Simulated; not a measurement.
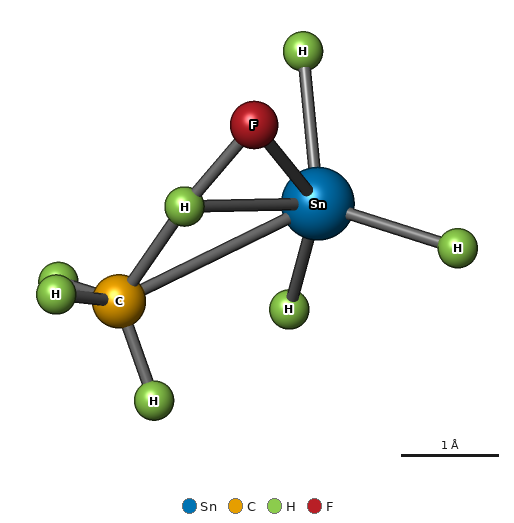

Figure 1. The starting structure (ball-and-stick view, seen at a tilt). Sticks mark near contacts. Bond lengths as drawn: C–H 1.09 to 1.36 Å, C–Sn 2.48 Å, F–H 1.18 Å, F–Sn 2.25 Å and H–Sn 1.70 to 2.11 Å.

**Molecular dynamics, with input and output: CH7FSn (part 1 of 5)**

System: CH7FSn.
Method: RHF/def2-SVP.

It belongs to a series of runs on one base structure; here: dynamics from the highest image of the converged band.

### Input file
```yaml
crystal:
  periodic: [false, false, false]
  atoms:
    - { symbol: Sn, position_ang: [0.198664, 0.209936, -0.061787] }
    - { symbol: C, position_ang: [0.017774, 0.048288, 2.406741] }
    - { symbol: H, position_ang: [-1.063122, -0.092748, 2.424443] }
    - { symbol: H, position_ang: [0.51413, -0.919561, 2.481406] }
    - { symbol: H, position_ang: [0.278148, 0.607474, 3.31255] }
    - { symbol: H, position_ang: [1.751458, -0.043111, -0.693153] }
    - { symbol: H, position_ang: [-0.827637, 1.330657, -0.813378] }
    - { symbol: H, position_ang: [-0.61313, -1.307765, -0.025279] }
    - { symbol: F, position_ang: [1.056666, 1.933771, 1.093374] }
    - { symbol: H, position_ang: [0.598052, 1.112258, 1.800181] }
basis:
  gaussian: { orbitals: def2-SVP }
hamiltonian:
  xc: hf
md:
  timestep: 0.5
  n_steps: 200
  ensemble: nve
  temperature: 300.0
  initial_velocities: maxwell_boltzmann
  seed: 5913
```

Run on 2 threads of Intel Xeon @ 2.90GHz (Ice Lake), 32 GiB of memory available, shared host.

Run as:
```bash
dft run input.yaml --threads 2 --pin off --max-ram 3072MiB --backend cpu --events-out ev --progress --plain --runs-dir out
```

### Output
```
Engine: dft, x86_64-unknown-linux-gnu
Functional definition: HF
  exchange = exact_x
  correlation = 0
1059 factors; integrals over basis functions are off by at most 3.5e-4 eV
mean field evaluation 1: about -9644.3962 eV, gradient 3.1e1 eV
mean field evaluation 2: about -9644.4795 eV, gradient 3.1e1 eV
mean field evaluation 4: about -9646.6898 eV, gradient 2.7e0 eV
mean field evaluation 8: about -9646.7185 eV, gradient 1.3e-4 eV
mean field -9646.71849967 eV, -354.5103660824 hartree, gradient 3.6e-5 eV, S^2 0.000000; 0 other end points of the search recorded, 0 dependent functions left out
the calculation of the forces begins
reference -9646.71849967 eV, -354.5103660824 hartree; 22, 22 occupied and 67, 67 virtual orbitals, 1059 factors
md step     0: t =     0.00 fs  T =   300.0 K  F+E_penalty+E_count = -9646.71849967 eV  E_kin = 0.310224 eV  conserved = -9646.40827568 eV  (33 SCF iters)
these checks for a lower state are left out or cut short: starts, cluster_reference, orbital_swaps, neighbouring_geometries, increment
1059 factors; integrals over basis functions are off by at most 3.5e-4 eV
mean field evaluation 16: about -9646.7122 eV, gradient 6.7e-3 eV
mean field -9646.71224598 eV, -354.5101362634 hartree, gradient 8.5e-5 eV, S^2 0.000000; 0 other end points of the search recorded, 0 dependent functions left out
the calculation of the forces begins
reference -9646.71224598 eV, -354.5101362634 hartree; 22, 22 occupied and 67, 67 virtual orbitals, 1059 factors
md step     1: t =     0.50 fs  T =   294.0 K  F+E_penalty+E_count = -9646.71224598 eV  E_kin = 0.304050 eV  conserved = -9646.40819592 eV  (34 SCF iters)
[... from here on the SCF iterations and repeated set-up lines of each step are left out, up to the last step ...]
md step     2: t =     1.00 fs  T =   277.4 K  F+E_penalty+E_count = -9646.69477977 eV  E_kin = 0.286868 eV  conserved = -9646.40791189 eV  (33 SCF iters)
md step     3: t =     1.50 fs  T =   254.4 K  F+E_penalty+E_count = -9646.67062486 eV  E_kin = 0.263117 eV  conserved = -9646.40750782 eV  (34 SCF iters)
md step     4: t =     2.00 fs  T =   231.1 K  F+E_penalty+E_count = -9646.64610312 eV  E_kin = 0.238970 eV  conserved = -9646.40713338 eV  (34 SCF iters)
md step     5: t =     2.50 fs  T =   212.8 K  F+E_penalty+E_count = -9646.62703302 eV  E_kin = 0.220100 eV  conserved = -9646.40693309 eV  (33 SCF iters)
md step     6: t =     3.00 fs  T =   202.7 K  F+E_penalty+E_count = -9646.61653963 eV  E_kin = 0.209576 eV  conserved = -9646.40696362 eV  (33 SCF iters)
md step     7: t =     3.50 fs  T =   200.2 K  F+E_penalty+E_count = -9646.61419746 eV  E_kin = 0.207035 eV  conserved = -9646.40716277 eV  (33 SCF iters)
md step     8: t =     4.00 fs  T =   202.7 K  F+E_penalty+E_count = -9646.61695553 eV  E_kin = 0.209559 eV  conserved = -9646.40739647 eV  (34 SCF iters)
md step     9: t =     4.50 fs  T =   206.6 K  F+E_penalty+E_count = -9646.62116271 eV  E_kin = 0.213620 eV  conserved = -9646.40754267 eV  (35 SCF iters)
md step    10: t =     5.00 fs  T =   209.8 K  F+E_penalty+E_count = -9646.62446452 eV  E_kin = 0.216916 eV  conserved = -9646.40754863 eV  (34 SCF iters)
md step    11: t =     5.50 fs  T =   212.0 K  F+E_penalty+E_count = -9646.62668818 eV  E_kin = 0.219251 eV  conserved = -9646.40743743 eV  (35 SCF iters)
md step    12: t =     6.00 fs  T =   215.0 K  F+E_penalty+E_count = -9646.62956663 eV  E_kin = 0.222285 eV  conserved = -9646.40728170 eV  (35 SCF iters)
md step    13: t =     6.50 fs  T =   221.0 K  F+E_penalty+E_count = -9646.63567319 eV  E_kin = 0.228504 eV  conserved = -9646.40716958 eV  (34 SCF iters)
md step    14: t =     7.00 fs  T =   232.0 K  F+E_penalty+E_count = -9646.64708744 eV  E_kin = 0.239912 eV  conserved = -9646.40717527 eV  (34 SCF iters)
md step    15: t =     7.50 fs  T =   248.5 K  F+E_penalty+E_count = -9646.66426814 eV  E_kin = 0.256938 eV  conserved = -9646.40732996 eV  (32 SCF iters)
md step    16: t =     8.00 fs  T =   268.8 K  F+E_penalty+E_count = -9646.68558920 eV  E_kin = 0.277999 eV  conserved = -9646.40759047 eV  (33 SCF iters)
md step    17: t =     8.50 fs  T =   290.3 K  F+E_penalty+E_count = -9646.70799204 eV  E_kin = 0.300169 eV  conserved = -9646.40782337 eV  (33 SCF iters)
md step    18: t =     9.00 fs  T =   310.5 K  F+E_penalty+E_count = -9646.72891308 eV  E_kin = 0.321058 eV  conserved = -9646.40785549 eV  (33 SCF iters)
md step    19: t =     9.50 fs  T =   329.8 K  F+E_penalty+E_count = -9646.74864904 eV  E_kin = 0.341024 eV  conserved = -9646.40762543 eV  (32 SCF iters)
md step    20: t =    10.00 fs  T =   351.7 K  F+E_penalty+E_count = -9646.77099179 eV  E_kin = 0.363664 eV  conserved = -9646.40732780 eV  (33 SCF iters)
md step    21: t =    10.50 fs  T =   380.0 K  F+E_penalty+E_count = -9646.80029771 eV  E_kin = 0.392990 eV  conserved = -9646.40730819 eV  (33 SCF iters)
md step    22: t =    11.00 fs  T =   414.9 K  F+E_penalty+E_count = -9646.83670874 eV  E_kin = 0.429018 eV  conserved = -9646.40769047 eV  (33 SCF iters)
md step    23: t =    11.50 fs  T =   451.0 K  F+E_penalty+E_count = -9646.87461164 eV  E_kin = 0.466419 eV  conserved = -9646.40819296 eV  (33 SCF iters)
md step    24: t =    12.00 fs  T =   481.9 K  F+E_penalty+E_count = -9646.90670059 eV  E_kin = 0.498277 eV  conserved = -9646.40842327 eV  (32 SCF iters)
md step    25: t =    12.50 fs  T =   504.2 K  F+E_penalty+E_count = -9646.92961841 eV  E_kin = 0.521360 eV  conserved = -9646.40825818 eV  (33 SCF iters)
md step    26: t =    13.00 fs  T =   520.3 K  F+E_penalty+E_count = -9646.94588646 eV  E_kin = 0.538016 eV  conserved = -9646.40787083 eV  (32 SCF iters)
md step    27: t =    13.50 fs  T =   535.8 K  F+E_penalty+E_count = -9646.96152272 eV  E_kin = 0.554020 eV  conserved = -9646.40750225 eV  (33 SCF iters)
md step    28: t =    14.00 fs  T =   556.2 K  F+E_penalty+E_count = -9646.98246347 eV  E_kin = 0.575177 eV  conserved = -9646.40728660 eV  (33 SCF iters)
md step    29: t =    14.50 fs  T =   585.2 K  F+E_penalty+E_count = -9647.01238103 eV  E_kin = 0.605133 eV  conserved = -9646.40724766 eV  (32 SCF iters)
md step    30: t =    15.00 fs  T =   623.5 K  F+E_penalty+E_count = -9647.05211731 eV  E_kin = 0.644734 eV  conserved = -9646.40738345 eV  (33 SCF iters)
md step    31: t =    15.50 fs  T =   669.1 K  F+E_penalty+E_count = -9647.09962095 eV  E_kin = 0.691902 eV  conserved = -9646.40771878 eV  (33 SCF iters)
md step    32: t =    16.00 fs  T =   717.0 K  F+E_penalty+E_count = -9647.14966776 eV  E_kin = 0.741401 eV  conserved = -9646.40826695 eV  (32 SCF iters)
md step    33: t =    16.50 fs  T =   759.2 K  F+E_penalty+E_count = -9647.19395461 eV  E_kin = 0.785047 eV  conserved = -9646.40890787 eV  (32 SCF iters)
md step    34: t =    17.00 fs  T =   787.2 K  F+E_penalty+E_count = -9647.22332696 eV  E_kin = 0.814058 eV  conserved = -9646.40926935 eV  (33 SCF iters)
md step    35: t =    17.50 fs  T =   797.6 K  F+E_penalty+E_count = -9647.23360392 eV  E_kin = 0.824770 eV  conserved = -9646.40883376 eV  (32 SCF iters)
md step    36: t =    18.00 fs  T =   798.1 K  F+E_penalty+E_count = -9647.23284691 eV  E_kin = 0.825348 eV  conserved = -9646.40749865 eV  (31 SCF iters)
md step    37: t =    18.50 fs  T =   808.0 K  F+E_penalty+E_count = -9647.24175493 eV  E_kin = 0.835578 eV  conserved = -9646.40617662 eV  (31 SCF iters)
md step    38: t =    19.00 fs  T =   844.7 K  F+E_penalty+E_count = -9647.27973287 eV  E_kin = 0.873531 eV  conserved = -9646.40620175 eV  (30 SCF iters)
md step    39: t =    19.50 fs  T =   907.5 K  F+E_penalty+E_count = -9647.34609426 eV  E_kin = 0.938398 eV  conserved = -9646.40769589 eV  (34 SCF iters)
md step    40: t =    20.00 fs  T =   975.9 K  F+E_penalty+E_count = -9647.41852988 eV  E_kin = 1.009181 eV  conserved = -9646.40934867 eV  (30 SCF iters)
md step    41: t =    20.50 fs  T =  1026.7 K  F+E_penalty+E_count = -9647.47169727 eV  E_kin = 1.061699 eV  conserved = -9646.40999855 eV  (31 SCF iters)
md step    42: t =    21.00 fs  T =  1049.3 K  F+E_penalty+E_count = -9647.49465811 eV  E_kin = 1.085110 eV  conserved = -9646.40954843 eV  (31 SCF iters)
md step    43: t =    21.50 fs  T =  1049.1 K  F+E_penalty+E_count = -9647.49338501 eV  E_kin = 1.084856 eV  conserved = -9646.40852932 eV  (31 SCF iters)
md step    44: t =    22.00 fs  T =  1040.3 K  F+E_penalty+E_count = -9647.48325866 eV  E_kin = 1.075767 eV  conserved = -9646.40749127 eV  (31 SCF iters)
md step    45: t =    22.50 fs  T =  1038.2 K  F+E_penalty+E_count = -9647.48039729 eV  E_kin = 1.073584 eV  conserved = -9646.40681353 eV  (32 SCF iters)
md step    46: t =    23.00 fs  T =  1052.7 K  F+E_penalty+E_count = -9647.49534571 eV  E_kin = 1.088617 eV  conserved = -9646.40672865 eV  (33 SCF iters)
md step    47: t =    23.50 fs  T =  1085.0 K  F+E_penalty+E_count = -9647.52926050 eV  E_kin = 1.121946 eV  conserved = -9646.40731448 eV  (31 SCF iters)
md step    48: t =    24.00 fs  T =  1126.1 K  F+E_penalty+E_count = -9647.57287321 eV  E_kin = 1.164479 eV  conserved = -9646.40839440 eV  (31 SCF iters)
md step    49: t =    24.50 fs  T =  1160.7 K  F+E_penalty+E_count = -9647.60965402 eV  E_kin = 1.200220 eV  conserved = -9646.40943387 eV  (31 SCF iters)
md step    50: t =    25.00 fs  T =  1174.7 K  F+E_penalty+E_count = -9647.62438884 eV  E_kin = 1.214742 eV  conserved = -9646.40964679 eV  (31 SCF iters)
md step    51: t =    25.50 fs  T =  1166.5 K  F+E_penalty+E_count = -9647.61488082 eV  E_kin = 1.206295 eV  conserved = -9646.40858545 eV  (30 SCF iters)
md step    52: t =    26.00 fs  T =  1151.5 K  F+E_penalty+E_count = -9647.59764656 eV  E_kin = 1.190696 eV  conserved = -9646.40695012 eV  (31 SCF iters)
md step    53: t =    26.50 fs  T =  1151.3 K  F+E_penalty+E_count = -9647.59684770 eV  E_kin = 1.190553 eV  conserved = -9646.40629508 eV  (30 SCF iters)
md step    54: t =    27.00 fs  T =  1174.9 K  F+E_penalty+E_count = -9647.62213536 eV  E_kin = 1.214923 eV  conserved = -9646.40721188 eV  (31 SCF iters)
md step    55: t =    27.50 fs  T =  1210.6 K  F+E_penalty+E_count = -9647.66040634 eV  E_kin = 1.251843 eV  conserved = -9646.40856301 eV  (31 SCF iters)
md step    56: t =    28.00 fs  T =  1240.3 K  F+E_penalty+E_count = -9647.69159642 eV  E_kin = 1.282545 eV  conserved = -9646.40905192 eV  (31 SCF iters)
md step    57: t =    28.50 fs  T =  1256.3 K  F+E_penalty+E_count = -9647.70765770 eV  E_kin = 1.299144 eV  conserved = -9646.40851391 eV  (31 SCF iters)
md step    58: t =    29.00 fs  T =  1265.4 K  F+E_penalty+E_count = -9647.71604034 eV  E_kin = 1.308482 eV  conserved = -9646.40755829 eV  (31 SCF iters)
md step    59: t =    29.50 fs  T =  1280.7 K  F+E_penalty+E_count = -9647.73119018 eV  E_kin = 1.324389 eV  conserved = -9646.40680110 eV  (31 SCF iters)
md step    60: t =    30.00 fs  T =  1313.7 K  F+E_penalty+E_count = -9647.76498631 eV  E_kin = 1.358421 eV  conserved = -9646.40656491 eV  (33 SCF iters)
md step    61: t =    30.50 fs  T =  1367.7 K  F+E_penalty+E_count = -9647.82128111 eV  E_kin = 1.414361 eV  conserved = -9646.40692020 eV  (34 SCF iters)
md step    62: t =    31.00 fs  T =  1437.7 K  F+E_penalty+E_count = -9647.89449450 eV  E_kin = 1.486722 eV  conserved = -9646.40777231 eV  (32 SCF iters)
md step    63: t =    31.50 fs  T =  1510.8 K  F+E_penalty+E_count = -9647.97114517 eV  E_kin = 1.562278 eV  conserved = -9646.40886730 eV  (32 SCF iters)
md step    64: t =    32.00 fs  T =  1570.9 K  F+E_penalty+E_count = -9648.03417824 eV  E_kin = 1.624443 eV  conserved = -9646.40973515 eV  (32 SCF iters)
md step    65: t =    32.50 fs  T =  1606.1 K  F+E_penalty+E_count = -9648.07062756 eV  E_kin = 1.660885 eV  conserved = -9646.40974229 eV  (31 SCF iters)
md step    66: t =    33.00 fs  T =  1617.5 K  F+E_penalty+E_count = -9648.08114502 eV  E_kin = 1.672593 eV  conserved = -9646.40855201 eV  (35 SCF iters)
md step    67: t =    33.50 fs  T =  1621.9 K  F+E_penalty+E_count = -9648.08408589 eV  E_kin = 1.677209 eV  conserved = -9646.40687720 eV  (36 SCF iters)
md step    68: t =    34.00 fs  T =  1641.9 K  F+E_penalty+E_count = -9648.10412347 eV  E_kin = 1.697822 eV  conserved = -9646.40630108 eV  (35 SCF iters)
md step    69: t =    34.50 fs  T =  1684.6 K  F+E_penalty+E_count = -9648.14955382 eV  E_kin = 1.742038 eV  conserved = -9646.40751614 eV  (36 SCF iters)
md step    70: t =    35.00 fs  T =  1734.3 K  F+E_penalty+E_count = -9648.20276101 eV  E_kin = 1.793414 eV  conserved = -9646.40934706 eV  (31 SCF iters)
md step    71: t =    35.50 fs  T =  1766.2 K  F+E_penalty+E_count = -9648.23665036 eV  E_kin = 1.826393 eV  conserved = -9646.41025699 eV  (31 SCF iters)
md step    72: t =    36.00 fs  T =  1766.9 K  F+E_penalty+E_count = -9648.23702956 eV  E_kin = 1.827165 eV  conserved = -9646.40986463 eV  (31 SCF iters)
md step    73: t =    36.50 fs  T =  1741.2 K  F+E_penalty+E_count = -9648.20929571 eV  E_kin = 1.800561 eV  conserved = -9646.40873465 eV  (32 SCF iters)
md step    74: t =    37.00 fs  T =  1705.1 K  F+E_penalty+E_count = -9648.17076946 eV  E_kin = 1.763211 eV  conserved = -9646.40755883 eV  (31 SCF iters)
md step    75: t =    37.50 fs  T =  1676.1 K  F+E_penalty+E_count = -9648.14002020 eV  E_kin = 1.733244 eV  conserved = -9646.40677647 eV  (33 SCF iters)
md step    76: t =    38.00 fs  T =  1666.1 K  F+E_penalty+E_count = -9648.12945957 eV  E_kin = 1.722850 eV  conserved = -9646.40660982 eV  (32 SCF iters)
md step    77: t =    38.50 fs  T =  1677.4 K  F+E_penalty+E_count = -9648.14168492 eV  E_kin = 1.734595 eV  conserved = -9646.40709039 eV  (32 SCF iters)
md step    78: t =    39.00 fs  T =  1702.8 K  F+E_penalty+E_count = -9648.16893505 eV  E_kin = 1.760859 eV  conserved = -9646.40807567 eV  (32 SCF iters)
md step    79: t =    39.50 fs  T =  1727.7 K  F+E_penalty+E_count = -9648.19576242 eV  E_kin = 1.786631 eV  conserved = -9646.40913095 eV  (31 SCF iters)
md step    80: t =    40.00 fs  T =  1737.4 K  F+E_penalty+E_count = -9648.20614533 eV  E_kin = 1.796591 eV  conserved = -9646.40955403 eV  (31 SCF iters)
md step    81: t =    40.50 fs  T =  1726.5 K  F+E_penalty+E_count = -9648.19417547 eV  E_kin = 1.785364 eV  conserved = -9646.40881138 eV  (31 SCF iters)
md step    82: t =    41.00 fs  T =  1705.7 K  F+E_penalty+E_count = -9648.17123108 eV  E_kin = 1.763870 eV  conserved = -9646.40736083 eV  (30 SCF iters)
md step    83: t =    41.50 fs  T =  1694.0 K  F+E_penalty+E_count = -9648.15835690 eV  E_kin = 1.751684 eV  conserved = -9646.40667273 eV  (35 SCF iters)
md step    84: t =    42.00 fs  T =  1699.8 K  F+E_penalty+E_count = -9648.16527767 eV  E_kin = 1.757728 eV  conserved = -9646.40755014 eV  (31 SCF iters)
md step    85: t =    42.50 fs  T =  1712.0 K  F+E_penalty+E_count = -9648.17936466 eV  E_kin = 1.770370 eV  conserved = -9646.40899444 eV  (31 SCF iters)
md step    86: t =    43.00 fs  T =  1711.5 K  F+E_penalty+E_count = -9648.17942673 eV  E_kin = 1.769843 eV  conserved = -9646.40958351 eV  (31 SCF iters)
md step    87: t =    43.50 fs  T =  1689.6 K  F+E_penalty+E_count = -9648.15616173 eV  E_kin = 1.747134 eV  conserved = -9646.40902780 eV  (31 SCF iters)
md step    88: t =    44.00 fs  T =  1653.1 K  F+E_penalty+E_count = -9648.11736736 eV  E_kin = 1.709406 eV  conserved = -9646.40796148 eV  (31 SCF iters)
md step    89: t =    44.50 fs  T =  1617.1 K  F+E_penalty+E_count = -9648.07923178 eV  E_kin = 1.672162 eV  conserved = -9646.40706998 eV  (33 SCF iters)
md step    90: t =    45.00 fs  T =  1594.8 K  F+E_penalty+E_count = -9648.05581890 eV  E_kin = 1.649125 eV  conserved = -9646.40669432 eV  (33 SCF iters)
md step    91: t =    45.50 fs  T =  1592.1 K  F+E_penalty+E_count = -9648.05324882 eV  E_kin = 1.646341 eV  conserved = -9646.40690794 eV  (32 SCF iters)
md step    92: t =    46.00 fs  T =  1606.0 K  F+E_penalty+E_count = -9648.06831315 eV  E_kin = 1.660709 eV  conserved = -9646.40760431 eV  (32 SCF iters)
md step    93: t =    46.50 fs  T =  1625.9 K  F+E_penalty+E_count = -9648.08988455 eV  E_kin = 1.681299 eV  conserved = -9646.40858584 eV  (32 SCF iters)
md step    94: t =    47.00 fs  T =  1637.3 K  F+E_penalty+E_count = -9648.10250844 eV  E_kin = 1.693075 eV  conserved = -9646.40943298 eV  (31 SCF iters)
md step    95: t =    47.50 fs  T =  1628.4 K  F+E_penalty+E_count = -9648.09339470 eV  E_kin = 1.683895 eV  conserved = -9646.40949961 eV  (31 SCF iters)
md step    96: t =    48.00 fs  T =  1599.4 K  F+E_penalty+E_count = -9648.06224122 eV  E_kin = 1.653907 eV  conserved = -9646.40833376 eV  (31 SCF iters)
md step    97: t =    48.50 fs  T =  1567.2 K  F+E_penalty+E_count = -9648.02706593 eV  E_kin = 1.620575 eV  conserved = -9646.40649135 eV  (35 SCF iters)
md step    98: t =    49.00 fs  T =  1556.3 K  F+E_penalty+E_count = -9648.01488797 eV  E_kin = 1.609291 eV  conserved = -9646.40559710 eV  (35 SCF iters)
md step    99: t =    49.50 fs  T =  1578.3 K  F+E_penalty+E_count = -9648.03863873 eV  E_kin = 1.632094 eV  conserved = -9646.40654488 eV  (35 SCF iters)
md step   100: t =    50.00 fs  T =  1621.1 K  F+E_penalty+E_count = -9648.08466976 eV  E_kin = 1.676344 eV  conserved = -9646.40832556 eV  (31 SCF iters)
md step   101: t =    50.50 fs  T =  1660.7 K  F+E_penalty+E_count = -9648.12671445 eV  E_kin = 1.717328 eV  conserved = -9646.40938672 eV  (30 SCF iters)
md step   102: t =    51.00 fs  T =  1681.7 K  F+E_penalty+E_count = -9648.14831638 eV  E_kin = 1.739057 eV  conserved = -9646.40925945 eV  (30 SCF iters)
md step   103: t =    51.50 fs  T =  1685.0 K  F+E_penalty+E_count = -9648.15080085 eV  E_kin = 1.742377 eV  conserved = -9646.40842385 eV  (33 SCF iters)
md step   104: t =    52.00 fs  T =  1682.1 K  F+E_penalty+E_count = -9648.14693605 eV  E_kin = 1.739441 eV  conserved = -9646.40749479 eV  (33 SCF iters)
md step   105: t =    52.50 fs  T =  1687.1 K  F+E_penalty+E_count = -9648.15149434 eV  E_kin = 1.744638 eV  conserved = -9646.40685607 eV  (35 SCF iters)
md step   106: t =    53.00 fs  T =  1709.8 K  F+E_penalty+E_count = -9648.17478229 eV  E_kin = 1.768083 eV  conserved = -9646.40669966 eV  (32 SCF iters)
md step   107: t =    53.50 fs  T =  1752.4 K  F+E_penalty+E_count = -9648.21924209 eV  E_kin = 1.812130 eV  conserved = -9646.40711203 eV  (32 SCF iters)
md step   108: t =    54.00 fs  T =  1808.5 K  F+E_penalty+E_count = -9648.27812847 eV  E_kin = 1.870100 eV  conserved = -9646.40802887 eV  (31 SCF iters)
md step   109: t =    54.50 fs  T =  1864.3 K  F+E_penalty+E_count = -9648.33695463 eV  E_kin = 1.927874 eV  conserved = -9646.40908035 eV  (31 SCF iters)
md step   110: t =    55.00 fs  T =  1905.2 K  F+E_penalty+E_count = -9648.37970880 eV  E_kin = 1.970150 eV  conserved = -9646.40955834 eV  (31 SCF iters)
md step   111: t =    55.50 fs  T =  1925.1 K  F+E_penalty+E_count = -9648.39961370 eV  E_kin = 1.990736 eV  conserved = -9646.40887796 eV  (30 SCF iters)
md step   112: t =    56.00 fs  T =  1933.6 K  F+E_penalty+E_count = -9648.40700583 eV  E_kin = 1.999533 eV  conserved = -9646.40747257 eV  (30 SCF iters)
```

The run behind this (10 atoms in its input) needed 5.6 min (wall time) on 2 threads of Intel Xeon Platinum 8375C (Ice Lake). The machine was shared, so the time is rough. The program was a development build.
